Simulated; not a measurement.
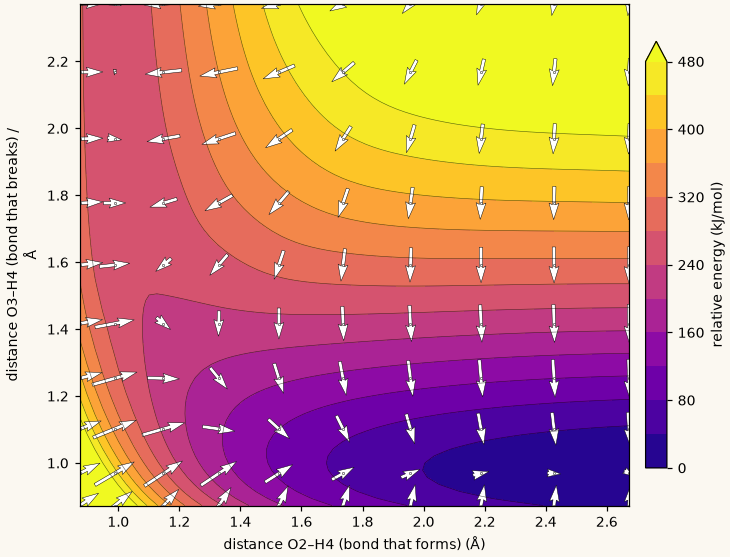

Energy landscape of the reacting system AlH3O2. First axis: distance O2–H4 (bond that forms). Second axis: distance O3–H4 (bond that breaks). Relaxed at each point: all other coordinates. Grid: 10 × 10 points. Points are written as (first, second). All energies are given in kJ/mol relative to the lowest grid point. The reference is spin-restricted, so regions where a bond is pulled apart into radicals lie too high. Theory: RKS PBE0-D4/def2-SVP.

In the figure: filled contours, dots at the grid points, arrows along the force (downhill), their lengths compressed, one colour for all values above the top of the scale. Between grid points the surface is interpolated. 

Question: What does the map say about the system?

Answer: The lowest grid point is at (2.673 Å, 0.969 Å). It lies at the edge of the scanned range, so the true minimum may lie outside. Some other grid points that lie below all their computed neighbours, which need not make them true minima: (0.988 Å, 1.777 Å) (247 kJ/mol higher). The highest grid point, (0.873 Å, 0.873 Å), lies 856 kJ/mol above the lowest.

The whole map (100 points run) took 14 min on 1 thread of Intel(R) Xeon(R) 6975P-C (Granite Rapids) (shared host).
